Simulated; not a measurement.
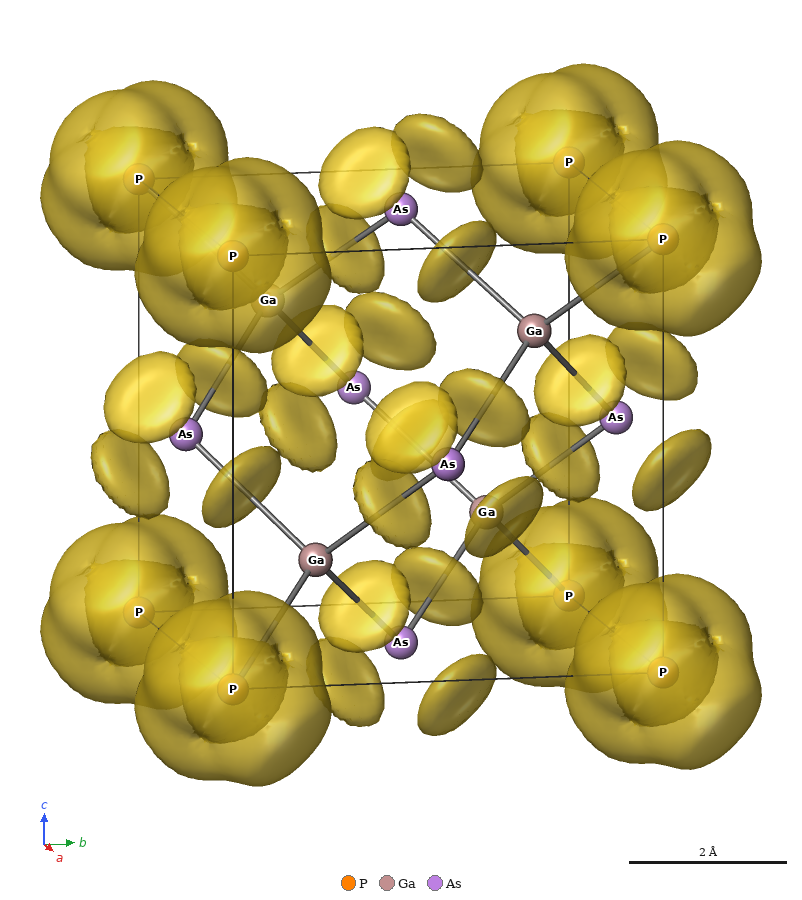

The picture shows: Ga₄As₃P. Isosurface of the electron localisation function at 0.7 (yellow), seen slightly off an axis. Core shells and regions of very low density are left out. Sticks mark near contacts.

Space group P-43m; started from the ordered alloy on zincblende lattice prototype, which need not be the ambient phase; computed pressure about 3 GPa in this cell.

Theory: DFT, PBE with spin-orbit coupling, plane waves, PAW.

In a PAW calculation such maps are meaningful between the atoms, not at the nuclei.

```xyz
8
Lattice="5.6115 0.0000 0.0000 0.0000 5.6115 0.0000 0.0000 0.0000 5.6115" Properties=species:S:1:pos:R:3 pbc="T T T"
P     0.0000    0.0000    0.0000
Ga    4.2330    4.2330    4.2330
As    2.8058    2.8058    0.0000
Ga    1.3785    1.3785    4.2330
As    2.8058    0.0000    2.8058
Ga    1.3785    4.2330    1.3785
As    0.0000    2.8058    2.8058
Ga    4.2330    1.3785    1.3785
```

### What do the ELF domains correspond to?

The surface consists of twelve regions between bonded As–Ga atoms (shared pairs) and one region on P in which the atom's valence shell and bonds are merged, counted in one cell of 8 atoms. Any copies at cell faces, edges or corners count once.

Values along some short contacts:
Ga–P (2.39 Å): the ELF peaks at about 0.90 in the valence shell of P, 0.9 Å from its nucleus, and is about 0.75 at the midpoint. Ga–As (2.44 Å): the ELF peaks at about 0.80 between the atoms: a covalent bond.

Cost: the run behind this (8 atoms in its input) took 46 s on 4 threads of Arm Neoverse V1, with a peak memory of 1.9 GiB. The command was `dft run input.yaml --threads 4 --pin off --max-ram 6451MiB --backend cpu --events-out ev --progress --plain --runs-dir out`. The host was shared with other jobs. The program was a development build.
